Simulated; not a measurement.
# Electron transmission: (3,3) C nanotube; P in place of one C

The transmission of a (3,3) C nanotube; P in place of one C, at zero bias (PBE). The grey steps count the channels that the perfect lead has open at each energy, the most that could pass. Both spins are treated alike.

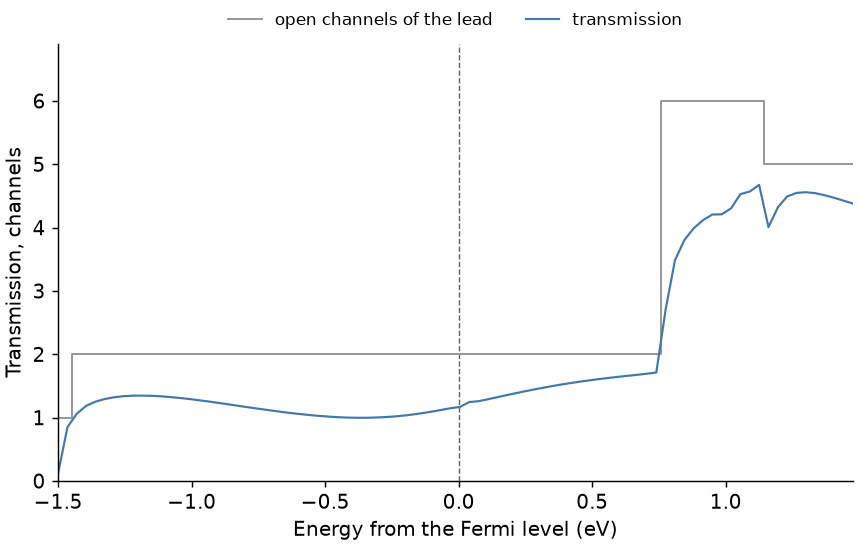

At the Fermi level the lead offers two channels for each spin, of which 1.17 get through. That makes a conductance of 1.17 G₀ (G₀ = 2e²/h).

Unless a measurement is named, the values are calculated.

Measured cost: 73 s on 1 × NVIDIA GB200 (shared by up to 2 runs) with 16 threads of Arm Neoverse V2, shared host (SCF, transmission and DOS, PBE, PC107, 108 atoms, k-mesh 1×1×4, cutoff 420 eV).
